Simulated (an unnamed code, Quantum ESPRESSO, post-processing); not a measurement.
# Charging W(100), 5 layers, part 4 of 6

Aim: potential against charge for W(100), 5 layers facing a metal electrode, and the capacitance that follows.

Quantum ESPRESSO 7.5; plane-wave DFT, PBE, GBRV ultrasoft pseudopotentials; geometry by the unnamed code with PAW datasets.

So far. Step 5 (SCF with pw.x): The electrode's potential over the Fermi level goes from 2.812 to 4.134 eV, the far face's from 4.241 to 4.245 eV. Step 6 (Ground state: charge 0.015 e): The electrode's potential over the Fermi level goes from 4.134 to 5.482 eV, the far face's from 4.245 to 4.245 eV.

### 7. Self-consistent run: charge 0.03 e

q4.in reads:

```
&control
  prefix = 'q4'
  outdir = './out'
  pseudo_dir = './pseudo'
  calculation = 'scf'
  tprnfor = .true.
/
&system
  ibrav = 0
  nat = 5
  ntyp = 1
  ecutwfc = 40
  ecutrho = 200
  occupations = 'smearing'
  smearing = 'mv'
  degauss = 0.02
  assume_isolated = 'esm'
  esm_bc = 'bc3'
  tot_charge = 0.03
/
&electrons
  conv_thr = 1e-08
  mixing_beta = 0.4
  electron_maxstep = 120
  mixing_mode = 'local-TF'
  startingpot = 'file'
/
ATOMIC_SPECIES
  W   183.8400  w_pbe_v1.2.uspp.F.UPF
CELL_PARAMETERS angstrom
  3.16000000000000 0.00000000000000 0.00000000000000
  0.00000000000000 3.16000000000000 0.00000000000000
  0.00000000000000 0.00000000000000 21.32000000000000
ATOMIC_POSITIONS crystal
  W   0.000000000000 0.000000000000 -0.122708311880
  W   0.500000000000 0.500000000000 -0.048599493880
  W   0.000000000000 0.000000000000 0.025509324120
  W   0.500000000000 0.500000000000 0.102632675174
  W   -0.000000000000 -0.000000000000 0.169612627077
K_POINTS automatic
  8 8 1 0 0 0
```

Command:

```bash
$ cp -r out/q3.save out/q4.save
$ OMP_NUM_THREADS=1 mpirun -n 4 pw.x -nk 4 -in q4.in > q4.out
```

Output:

```text
[banner, memory and clock lines left out]
Program PWSCF v.7.5 starts
[...]
Message from routine setup:
[...]
number of electrons       =        69.97
     number of Kohn-Sham states=           42
     kinetic-energy cutoff     =      40.0000  Ry
     charge density cutoff     =     200.0000  Ry
[...]
number of k points=    15  Marzari-Vanderbilt smearing, width (Ry)=  0.0200
[...]
Dense  grid:    68685 G-vectors     FFT dimensions: (  27,  27, 192)
[...]
The initial density is read from file :
[...]
negative rho (up, down):  3.275E-01 0.000E+00
     Starting wfcs are   65 randomized atomic wfcs
[...]
negative rho (up, down):  3.280E-01 0.000E+00
[...]
estimated scf accuracy    <       2.31311796 Ry
[...]
negative rho (up, down):  3.280E-01 0.000E+00
[...]
estimated scf accuracy    <       0.03586247 Ry
[...]
negative rho (up, down):  3.279E-01 0.000E+00
[...]
estimated scf accuracy    <       0.00900453 Ry
[...]
negative rho (up, down):  3.274E-01 0.000E+00
[...]
estimated scf accuracy    <       0.00918242 Ry
[...]
negative rho (up, down):  3.272E-01 0.000E+00
[...]
estimated scf accuracy    <       0.00208605 Ry
[...]
negative rho (up, down):  3.271E-01 0.000E+00
[...]
estimated scf accuracy    <       0.00287075 Ry
[...]
negative rho (up, down):  3.266E-01 0.000E+00
[...]
estimated scf accuracy    <       0.00106437 Ry
[...]
negative rho (up, down):  3.269E-01 0.000E+00
[...]
estimated scf accuracy    <       0.00205081 Ry
[...]
negative rho (up, down):  3.271E-01 0.000E+00
[...]
estimated scf accuracy    <       0.00051846 Ry
[...]
negative rho (up, down):  3.272E-01 0.000E+00
[...]
estimated scf accuracy    <       0.00097335 Ry
[...]
negative rho (up, down):  3.274E-01 0.000E+00
[...]
estimated scf accuracy    <       0.00017700 Ry
[...]
negative rho (up, down):  3.274E-01 0.000E+00
[...]
estimated scf accuracy    <       0.00001702 Ry
[...]
negative rho (up, down):  3.275E-01 0.000E+00
[...]
estimated scf accuracy    <       0.00003524 Ry
[...]
negative rho (up, down):  3.275E-01 0.000E+00
[...]
estimated scf accuracy    <       0.00004041 Ry
[...]
negative rho (up, down):  3.276E-01 0.000E+00
[...]
estimated scf accuracy    <       0.00009197 Ry
[...]
negative rho (up, down):  3.276E-01 0.000E+00
[...]
estimated scf accuracy    <       0.00013390 Ry
[...]
negative rho (up, down):  3.276E-01 0.000E+00
[...]
estimated scf accuracy    <       0.00017457 Ry
[...]
negative rho (up, down):  3.276E-01 0.000E+00
[...]
estimated scf accuracy    <       0.00020872 Ry
[...]
negative rho (up, down):  3.276E-01 0.000E+00
[...]
estimated scf accuracy    <       0.00019296 Ry
[...]
negative rho (up, down):  3.276E-01 0.000E+00
[...]
estimated scf accuracy    <       0.00011258 Ry
[...]
negative rho (up, down):  3.275E-01 0.000E+00
[...]
estimated scf accuracy    <       0.00006767 Ry
[...]
negative rho (up, down):  3.275E-01 0.000E+00
[...]
estimated scf accuracy    <       0.00000777 Ry
[...]
negative rho (up, down):  3.275E-01 0.000E+00
[...]
estimated scf accuracy    <       0.00000163 Ry
[...]
negative rho (up, down):  3.275E-01 0.000E+00
[...]
estimated scf accuracy    <       0.00000064 Ry
[...]
negative rho (up, down):  3.275E-01 0.000E+00
[...]
estimated scf accuracy    <       0.00000055 Ry
[...]
negative rho (up, down):  3.275E-01 0.000E+00
[...]
estimated scf accuracy    <       0.00000049 Ry
[...]
negative rho (up, down):  3.275E-01 0.000E+00
[...]
estimated scf accuracy    <       0.00000013 Ry
[...]
negative rho (up, down):  3.275E-01 0.000E+00
[...]
estimated scf accuracy    <       0.00000015 Ry
[...]
negative rho (up, down):  3.276E-01 0.000E+00
[...]
estimated scf accuracy    <       0.00000007 Ry
[...]
negative rho (up, down):  3.276E-01 0.000E+00
[...]
estimated scf accuracy    <       0.00000004 Ry
[...]
negative rho (up, down):  3.276E-01 0.000E+00
[...]
estimated scf accuracy    <       0.00000001 Ry
[...]
negative rho (up, down):  3.276E-01 0.000E+00
[...]
the Fermi energy is    -6.8524 ev
!    total energy              =    -795.29486316 Ry
     estimated scf accuracy    <          1.9E-09 Ry
     smearing contrib. (-TS)   =       0.00065169 Ry
     internal energy E=F+TS    =    -795.29551485 Ry
[...]
one-electron contribution =  -57619.18597137 Ry
     hartree contribution      =   28776.62846018 Ry
     xc contribution           =    -205.82929767 Ry
     ewald contribution        =   28253.09129401 Ry
     convergence has been achieved in  32 iterations
     negative rho (up, down):  3.276E-01 0.000E+00
[...]
Total force =     0.064694     Total SCF correction =     0.000308
[...]
```

Numbers from this step:

* Fermi energy: -6.852 eV
* vacuum line at the lower end of the cell, over the Fermi level: 4.242 eV
* slope of the potential above: 0.5416 eV/Å
* vacuum line at the upper end of the cell, over the Fermi level: 6.851 eV

The electrode's potential over the Fermi level goes from 5.482 to 6.851 eV, the far face's from 4.245 to 4.242 eV.

### 8. SCF with pw.x: charge 0.0599 e

q5.in is the input of step 7 with these lines changed:

```diff
@@ -1,3 +1,3 @@
 &control
-  prefix = 'q4'
+  prefix = 'q5'
   outdir = './out'
@@ -18,3 +18,3 @@
   esm_bc = 'bc3'
-  tot_charge = 0.03
+  tot_charge = 0.0599
 /
```

Command:

```bash
$ cp -r out/q4.save out/q5.save
$ OMP_NUM_THREADS=1 mpirun -n 4 pw.x -nk 4 -in q5.in > q5.out
```

Output:

```text
[banner, memory and clock lines left out]
Program PWSCF v.7.5 starts
[...]
Message from routine setup:
[...]
number of electrons       =        69.94
     number of Kohn-Sham states=           42
     kinetic-energy cutoff     =      40.0000  Ry
     charge density cutoff     =     200.0000  Ry
[...]
number of k points=    15  Marzari-Vanderbilt smearing, width (Ry)=  0.0200
[...]
Dense  grid:    68685 G-vectors     FFT dimensions: (  27,  27, 192)
[...]
The initial density is read from file :
[...]
negative rho (up, down):  3.274E-01 0.000E+00
     Starting wfcs are   65 randomized atomic wfcs
[...]
negative rho (up, down):  3.290E-01 0.000E+00
[...]
estimated scf accuracy    <       8.36956037 Ry
[...]
negative rho (up, down):  3.289E-01 0.000E+00
[...]
estimated scf accuracy    <       0.09997302 Ry
[...]
negative rho (up, down):  3.285E-01 0.000E+00
[...]
estimated scf accuracy    <       0.03975153 Ry
[...]
negative rho (up, down):  3.276E-01 0.000E+00
[...]
estimated scf accuracy    <       0.02632740 Ry
[...]
negative rho (up, down):  3.270E-01 0.000E+00
[...]
estimated scf accuracy    <       0.00598552 Ry
[...]
negative rho (up, down):  3.272E-01 0.000E+00
[...]
estimated scf accuracy    <       0.00978990 Ry
[...]
negative rho (up, down):  3.266E-01 0.000E+00
[...]
estimated scf accuracy    <       0.00669993 Ry
[...]
negative rho (up, down):  3.264E-01 0.000E+00
[...]
estimated scf accuracy    <       0.00263153 Ry
[...]
negative rho (up, down):  3.265E-01 0.000E+00
[...]
estimated scf accuracy    <       0.00450833 Ry
[...]
negative rho (up, down):  3.269E-01 0.000E+00
[...]
estimated scf accuracy    <       0.00375355 Ry
[...]
negative rho (up, down):  3.273E-01 0.000E+00
[...]
estimated scf accuracy    <       0.00130070 Ry
[...]
negative rho (up, down):  3.270E-01 0.000E+00
[...]
estimated scf accuracy    <       0.00075972 Ry
[...]
negative rho (up, down):  3.271E-01 0.000E+00
[...]
estimated scf accuracy    <       0.00045627 Ry
[...]
negative rho (up, down):  3.271E-01 0.000E+00
[...]
estimated scf accuracy    <       0.00078352 Ry
[...]
negative rho (up, down):  3.275E-01 0.000E+00
[...]
estimated scf accuracy    <       0.00023445 Ry
[...]
negative rho (up, down):  3.275E-01 0.000E+00
[...]
estimated scf accuracy    <       0.00010806 Ry
[...]
negative rho (up, down):  3.275E-01 0.000E+00
[...]
estimated scf accuracy    <       0.00005890 Ry
[...]
negative rho (up, down):  3.275E-01 0.000E+00
[...]
estimated scf accuracy    <       0.00002375 Ry
[...]
negative rho (up, down):  3.274E-01 0.000E+00
[...]
estimated scf accuracy    <       0.00001553 Ry
[...]
negative rho (up, down):  3.275E-01 0.000E+00
[...]
estimated scf accuracy    <       0.00000447 Ry
[...]
negative rho (up, down):  3.274E-01 0.000E+00
[...]
estimated scf accuracy    <       0.00001869 Ry
[...]
negative rho (up, down):  3.274E-01 0.000E+00
[...]
estimated scf accuracy    <       0.00001420 Ry
[...]
negative rho (up, down):  3.274E-01 0.000E+00
[...]
estimated scf accuracy    <       0.00001672 Ry
[...]
negative rho (up, down):  3.274E-01 0.000E+00
[...]
estimated scf accuracy    <       0.00001916 Ry
[...]
negative rho (up, down):  3.275E-01 0.000E+00
[...]
estimated scf accuracy    <       0.00001413 Ry
[...]
negative rho (up, down):  3.276E-01 0.000E+00
[...]
estimated scf accuracy    <       0.00002847 Ry
[...]
negative rho (up, down):  3.276E-01 0.000E+00
[...]
estimated scf accuracy    <       0.00000459 Ry
[...]
negative rho (up, down):  3.276E-01 0.000E+00
[...]
estimated scf accuracy    <       0.00000250 Ry
[...]
negative rho (up, down):  3.277E-01 0.000E+00
[...]
estimated scf accuracy    <       0.00000024 Ry
[...]
negative rho (up, down):  3.277E-01 0.000E+00
[...]
estimated scf accuracy    <       0.00000172 Ry
[...]
negative rho (up, down):  3.277E-01 0.000E+00
[...]
estimated scf accuracy    <       0.00000125 Ry
[...]
negative rho (up, down):  3.277E-01 0.000E+00
[...]
estimated scf accuracy    <       0.00000002 Ry
[...]
negative rho (up, down):  3.277E-01 0.000E+00
[...]
the Fermi energy is    -9.6349 ev
!    total energy              =    -795.27675082 Ry
     estimated scf accuracy    <          5.0E-09 Ry
     smearing contrib. (-TS)   =       0.00069649 Ry
     internal energy E=F+TS    =    -795.27744731 Ry
[...]
one-electron contribution =  -57604.86132324 Ry
     hartree contribution      =   28762.31229457 Ry
     xc contribution           =    -205.81971266 Ry
     ewald contribution        =   28253.09129401 Ry
     convergence has been achieved in  33 iterations
     negative rho (up, down):  3.277E-01 0.000E+00
[...]
Total force =     0.064577     Total SCF correction =     0.000417
[...]
```

Read from the output:

```
Fermi energy                                                   : -9.635 eV
vacuum line at the lower end of the cell, over the Fermi level : 4.241 eV
slope of the potential above                                   : 1.081 eV/Å
vacuum line at the upper end of the cell, over the Fermi level : 9.633 eV
```

The electrode's potential over the Fermi level goes from 6.851 to 9.633 eV, the far face's from 4.242 to 4.241 eV.

Gauss's law asks for a slope of 180.95 q/A = 1.085 eV/Å in the gap; the run gives 1.081.

Each curve counts from the Fermi level of its own run.

The potential energy (potential at -0.03 e) oscillates, so the rows of the table below give means over windows of 1.56 Å about each position, cut where the curve ends. Its maxima inside the range that stand out by 2 % of the span (Å: eV): -1.8: -8.04, -0.2: -8.52, 1.3: -7.76, 2.9: -10.1, 6.1: 3.70. Its minima: -2.5: -10.2, -1.0: -10.8, 0.6: -10.7, 2.2: -10.9, 3.4: -10.6.

The runs together. The potential energy by z; means over each step:

| z (Å) | potential at -0.03 e (eV) | potential at -0.015 e (eV) | potential at 0 e (eV) | potential at 0.015 e (eV) | potential at 0.03 e (eV) | potential at 0.0599 e (eV) |
| --- | --- | --- | --- | --- | --- | --- |
| -9.88 | 4.24 | 4.24 | 4.24 | 4.25 | 4.24 | 4.24 |
| -8.32 | 4.24 | 4.24 | 4.24 | 4.24 | 4.24 | 4.24 |
| -6.76 | 4.23 | 4.23 | 4.24 | 4.24 | 4.23 | 4.23 |
| -5.20 | 4.01 | 4.01 | 4.01 | 4.01 | 4.01 | 4.01 |
| -3.64 | -1.45 | -1.45 | -1.45 | -1.45 | -1.45 | -1.45 |
| -2.08 | -9.15 | -9.15 | -9.14 | -9.14 | -9.15 | -9.15 |
| -0.52 | -9.62 | -9.62 | -9.62 | -9.62 | -9.62 | -9.62 |
| 1.04 | -9.25 | -9.25 | -9.25 | -9.25 | -9.25 | -9.25 |
| 2.60 | -10.4 | -10.4 | -10.4 | -10.4 | -10.4 | -10.4 |
| 4.16 | -5.44 | -5.44 | -5.45 | -5.46 | -5.47 | -5.49 |
| 5.72 | 3.34 | 3.40 | 3.48 | 3.56 | 3.65 | 3.86 |
| 7.28 | 3.31 | 3.70 | 4.11 | 4.55 | 5.00 | 5.96 |
| 8.84 | 2.51 | 3.30 | 4.13 | 4.99 | 5.86 | 7.66 |
| 10.40 | 1.84 | 2.97 | 4.13 | 5.33 | 6.54 | 9.01 |

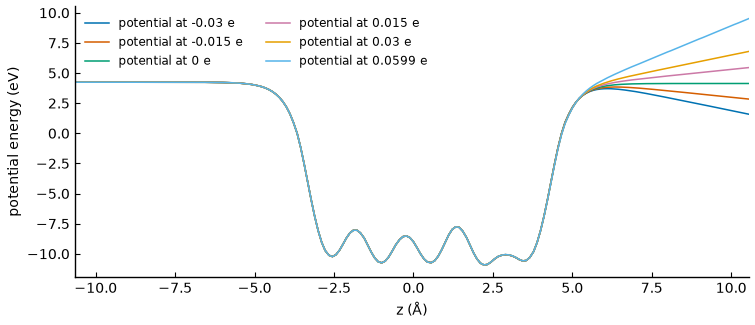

Potential energy, plotted against z.

### 9. Potential against charge, and the capacitance

This step gave:

```
mean capacitance (straight-line fit) : 1.778 μF/cm²
effective gap ε₀/C                   : 4.981 Å
```

Table of electrode's potential less the Fermi level by charge of the slab:

| charge of the slab (1e13 e/cm²) | electrode's potential less the Fermi level (eV) |
| --- | --- |
| -3.00 | 1.53 |
| -1.50 | 2.81 |
| 0.00 | 4.13 |
| 1.50 | 5.48 |
| 3.00 | 6.85 |
| 6.00 | 9.63 |

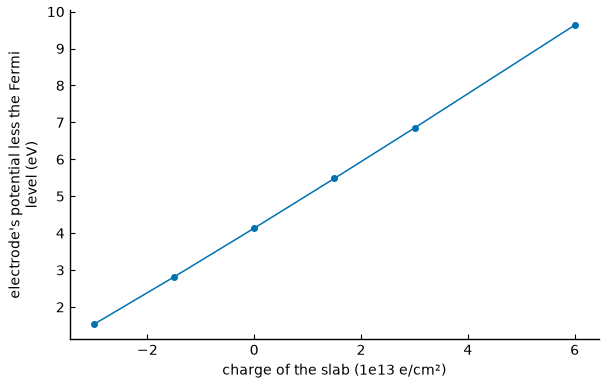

Electrode's potential less the Fermi level against charge of the slab.

The differential capacitance by charge of the slab:

| charge of the slab (1e13 e/cm²) | differential capacitance (μF/cm²) |
| --- | --- |
| -2.25 | 1.87 |
| -0.75 | 1.82 |
| 0.75 | 1.79 |
| 2.25 | 1.76 |
| 4.50 | 1.72 |

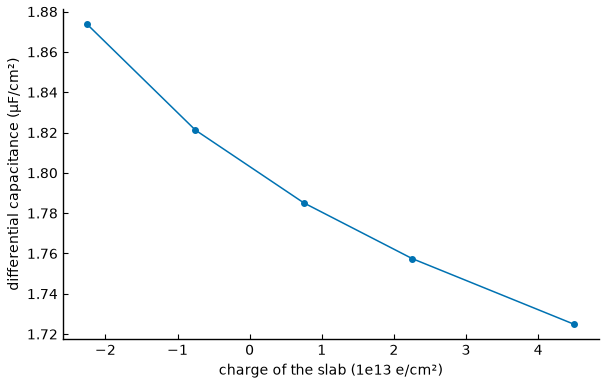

Differential capacitance, plotted against charge of the slab.

(Part 4 of 6 ends here.)

[Logs are printed without paths, hosts, clocks, repeated set-up lines and the standing remarks that a program may print on its own settings, such as how far it seeks lower states.]

[Hosts, paths, dates, database ids (printed as entryN), source tags and the programs' standing remarks are cut or masked in the printed files.]

[Maps of the electrostatic potential energy from the unnamed code leave out the sawtooth potential of an applied field or a dipole correction, so their vacuum need not be flat; planar profiles and work functions include it.]
